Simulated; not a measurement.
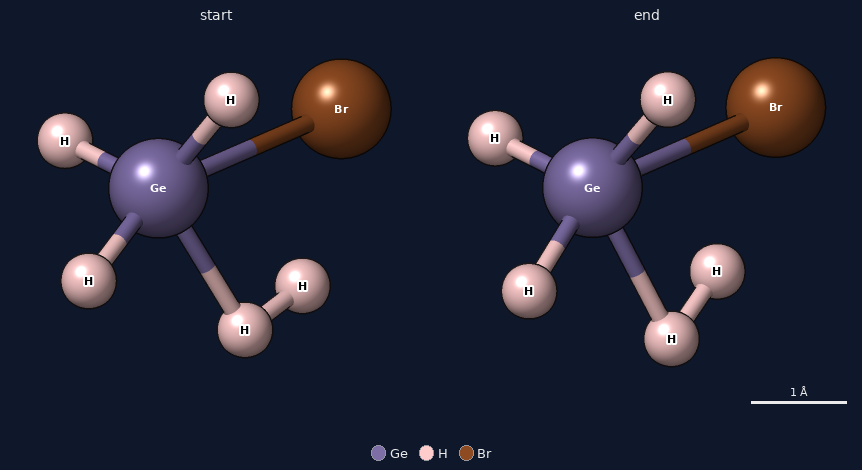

The structure of GeH5Br before (left) and after (right) a constrained relaxation, at one scale.

Style: ball-and-stick. Shown from a free direction.

The reaction that was planned forms Ge1–Br7, H2–H6 and breaks Ge1–H2, H6–Br7 (atoms numbered from 1 in input order).

Theory: RKS PBE0-D4/def2-SVP.

Input
```yaml
crystal:
  periodic: [false, false, false]
  atoms:
    - {symbol: Ge, position_ang: [-0.660000, -0.240200, 0.034900]}
    - {symbol: H, position_ang: [1.182600, -0.778700, 0.089900]}
    - {symbol: H, position_ang: [-0.976400, 0.079200, -1.395100]}
    - {symbol: H, position_ang: [-1.221000, 0.558900, 1.177500]}
    - {symbol: H, position_ang: [-1.070000, -1.698500, 0.299100]}
    - {symbol: H, position_ang: [1.648200, 0.100500, -0.023100]}
    - {symbol: Br, position_ang: [1.096600, 1.978800, -0.183200]}
basis:
  gaussian: {orbitals: def2-SVP}
hamiltonian: {xc: pbe0, dispersion: d4}
relax: {f_tol: 0.04, max_steps: 150, escape_saddle: false, constraints: [{distance: [0, 6]}, {distance: [1, 5]}, {distance: [0, 1]}, {distance: [5, 6]}]}
```

Run as
```bash
dft run in.yaml --threads 4 --pin off --events-out ev --progress --plain --max-ram 9574MiB
```

Q: Describe what moved and what it gained.

A: H6 moves most after the best rigid fit: 0.30 Å. By element the largest moves are H 0.30 Å, Ge 0.06 Å, Br 0.06 Å. Near-neighbour distances that change, for instance: Ge1–H3 1.499 → 1.524 Å, Ge1–H4 1.503 → 1.526 Å, Ge1–H5 1.538 → 1.555 Å. Among the angles between lasting bonds that change: H2–Ge1–H5 89.1° → 78.8°, H2–Ge1–Br7 68.1° → 73.4°, H5–Ge1–Br7 156.9° → 151.9°. Over 3 geometry steps the energy falls by 21.2 kJ/mol. The largest force component left free by the constraints goes from 0.71 to 0.016 eV/Å.

A run of the PBE0-D4/def2-SVP calculation behind this (7 atoms in its input) took 6 s (wall time) on 4 threads of Arm Neoverse V1. The host was shared, so the time is rough. The program was a development build.
